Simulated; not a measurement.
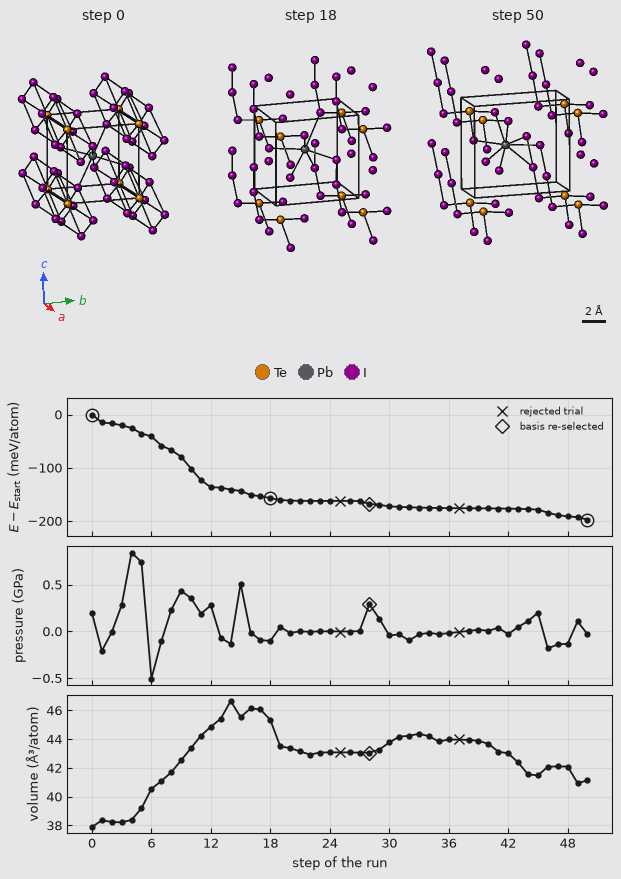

Frames of a relaxation of a crystal of TePbI6 (built on the KCrF6-148 type type), marked on the history of the run. The picture is a ball-and-stick view of the cell of the calculation, seen slightly off an axis.

Case: shaken.

Method: DFT, PBEsol, plane waves, PAW. (plane-wave cutoff 420 eV; k-point mesh 4 × 4 × 4; occupations fermi dirac; smearing width 0.05 eV; no spin polarisation; cell and atoms relaxed; force threshold 0.01 eV/Å; at most 120 steps)

Describe the path.

Answer. The run was cut off at its time limit before the relaxation converged, so the last structure is only a point on the way. After 47 accepted moves (50 points after the start) the energy has fallen by 197 meV per atom. Largest force component: 0.44 eV/Å at the start, 0.091 eV/Å at the end. The pressure goes from 0.20 to −0.03 GPa. The line search rejected the trial steps at points 25, 37 of the run. At 1 point the geometry stayed and the basis and grid were re-selected for the new cell (energy shift of 5.5 meV per atom at most each time). The atom that moves furthest relative to the cell is an I atom (1.81 Å along [1 −3 2]). By element the largest moves are I 1.81 Å, Te 1.41 Å, Pb 1.26 Å. The volume changes by +8.6 %, with a 6.721 → 4.444 Å (−33.9 %), b 6.668 → 8.833 Å (+32.5 %), c 6.769 → 8.384 Å (+23.9 %), α 88.6° → 89.2°, β 91.7° → 89.5°, γ 89.9° → 89.6°. Among the contacts that change: I–Pb 6.734 → 3.127 Å, I–Te 3.387 → 6.385 Å, I–Pb 5.898 → 3.283 Å, I–I 3.109 → 5.411 Å. New bonds form, among them: I–Pb (4.41 → 3.29 Å), I–Pb (6.73 → 3.13 Å). Among the angles between lasting bonds that change: I–Te–I 119.6° → 173.5°, I–I–I 126.5° → 178.3°, I–Pb–I 175.7° → 127.7°. The space group stays P1 (No. 1). From step 0 to 18: the Te atom moves most (1.34 Å), volume +19.6 %, energy −157 meV per atom. From step 18 to 50: the Pb atom moves most (1.20 Å), volume −9.3 %, energy −40.3 meV per atom.

```json
{"step": "0", "E − E(0), meV/atom": "0.00", "largest force component, eV/Å": "0.4353", "pressure, GPa": "0.20", "volume, Å³/atom": "37.890", "note": ""}
{"step": "1", "E − E(0), meV/atom": "-14.87", "largest force component, eV/Å": "0.0868", "pressure, GPa": "-0.21", "volume, Å³/atom": "38.360", "note": ""}
{"step": "2", "E − E(0), meV/atom": "-16.61", "largest force component, eV/Å": "0.1081", "pressure, GPa": "-0.01", "volume, Å³/atom": "38.243", "note": ""}
{"step": "3", "E − E(0), meV/atom": "-20.13", "largest force component, eV/Å": "0.2331", "pressure, GPa": "0.28", "volume, Å³/atom": "38.214", "note": ""}
{"step": "4", "E − E(0), meV/atom": "-25.30", "largest force component, eV/Å": "0.3508", "pressure, GPa": "0.84", "volume, Å³/atom": "38.389", "note": ""}
{"step": "5", "E − E(0), meV/atom": "-35.57", "largest force component, eV/Å": "0.7453", "pressure, GPa": "0.74", "volume, Å³/atom": "39.192", "note": ""}
{"step": "6", "E − E(0), meV/atom": "-41.02", "largest force component, eV/Å": "0.5072", "pressure, GPa": "-0.50", "volume, Å³/atom": "40.543", "note": ""}
{"step": "7", "E − E(0), meV/atom": "-58.15", "largest force component, eV/Å": "0.2465", "pressure, GPa": "-0.11", "volume, Å³/atom": "41.086", "note": ""}
{"step": "8", "E − E(0), meV/atom": "-66.55", "largest force component, eV/Å": "0.3270", "pressure, GPa": "0.23", "volume, Å³/atom": "41.692", "note": ""}
{"step": "9", "E − E(0), meV/atom": "-79.31", "largest force component, eV/Å": "0.4553", "pressure, GPa": "0.43", "volume, Å³/atom": "42.527", "note": ""}
{"step": "10", "E − E(0), meV/atom": "-101.63", "largest force component, eV/Å": "0.4164", "pressure, GPa": "0.36", "volume, Å³/atom": "43.384", "note": ""}
{"step": "12", "E − E(0), meV/atom": "-136.39", "largest force component, eV/Å": "0.2776", "pressure, GPa": "0.28", "volume, Å³/atom": "44.865", "note": ""}
{"step": "14", "E − E(0), meV/atom": "-140.98", "largest force component, eV/Å": "0.3472", "pressure, GPa": "-0.13", "volume, Å³/atom": "46.655", "note": ""}
{"step": "16", "E − E(0), meV/atom": "-150.78", "largest force component, eV/Å": "0.1020", "pressure, GPa": "-0.01", "volume, Å³/atom": "46.134", "note": ""}
{"step": "18", "E − E(0), meV/atom": "-156.91", "largest force component, eV/Å": "0.1182", "pressure, GPa": "-0.10", "volume, Å³/atom": "45.335", "note": ""}
{"step": "21", "E − E(0), meV/atom": "-161.99", "largest force component, eV/Å": "0.0349", "pressure, GPa": "0.00", "volume, Å³/atom": "43.143", "note": ""}
{"step": "23", "E − E(0), meV/atom": "-162.16", "largest force component, eV/Å": "0.0151", "pressure, GPa": "0.00", "volume, Å³/atom": "43.068", "note": ""}
{"step": "25", "E − E(0), meV/atom": "-162.17", "largest force component, eV/Å": "0.0173", "pressure, GPa": "0.00", "volume, Å³/atom": "43.093", "note": "rejected"}
{"step": "27", "E − E(0), meV/atom": "-162.20", "largest force component, eV/Å": "0.0066", "pressure, GPa": "0.00", "volume, Å³/atom": "43.062", "note": ""}
{"step": "29", "E − E(0), meV/atom": "-169.48", "largest force component, eV/Å": "0.0403", "pressure, GPa": "0.14", "volume, Å³/atom": "43.274", "note": ""}
{"step": "31", "E − E(0), meV/atom": "-173.32", "largest force component, eV/Å": "0.0742", "pressure, GPa": "-0.03", "volume, Å³/atom": "44.173", "note": ""}
{"step": "33", "E − E(0), meV/atom": "-174.69", "largest force component, eV/Å": "0.0901", "pressure, GPa": "-0.03", "volume, Å³/atom": "44.374", "note": ""}
{"step": "35", "E − E(0), meV/atom": "-175.40", "largest force component, eV/Å": "0.0754", "pressure, GPa": "-0.03", "volume, Å³/atom": "43.838", "note": ""}
{"step": "37", "E − E(0), meV/atom": "-175.38", "largest force component, eV/Å": "0.1084", "pressure, GPa": "0.00", "volume, Å³/atom": "43.994", "note": "rejected"}
{"step": "39", "E − E(0), meV/atom": "-176.02", "largest force component, eV/Å": "0.0187", "pressure, GPa": "0.02", "volume, Å³/atom": "43.885", "note": ""}
{"step": "42", "E − E(0), meV/atom": "-176.70", "largest force component, eV/Å": "0.0311", "pressure, GPa": "-0.03", "volume, Å³/atom": "43.010", "note": ""}
{"step": "44", "E − E(0), meV/atom": "-177.58", "largest force component, eV/Å": "0.1837", "pressure, GPa": "0.11", "volume, Å³/atom": "41.552", "note": ""}
{"step": "46", "E − E(0), meV/atom": "-184.26", "largest force component, eV/Å": "0.1428", "pressure, GPa": "-0.18", "volume, Å³/atom": "42.090", "note": ""}
{"step": "48", "E − E(0), meV/atom": "-191.12", "largest force component, eV/Å": "0.1672", "pressure, GPa": "-0.13", "volume, Å³/atom": "42.098", "note": ""}
{"step": "50", "E − E(0), meV/atom": "-197.25", "largest force component, eV/Å": "0.0907", "pressure, GPa": "-0.03", "volume, Å³/atom": "41.131", "note": ""}
```

The PBEsol relaxation behind this (8 atoms in its input) was stopped at its time limit after 15 min of wall time on 4 threads of Arm Neoverse V2, with a peak memory of 1.1 GiB. Command: `dft run input.yaml --threads 4 --pin off --max-ram 4608MiB --backend cpu --events-out ev --progress --plain --runs-dir out`. The host was shared, so the time is rough. The program was a development build.
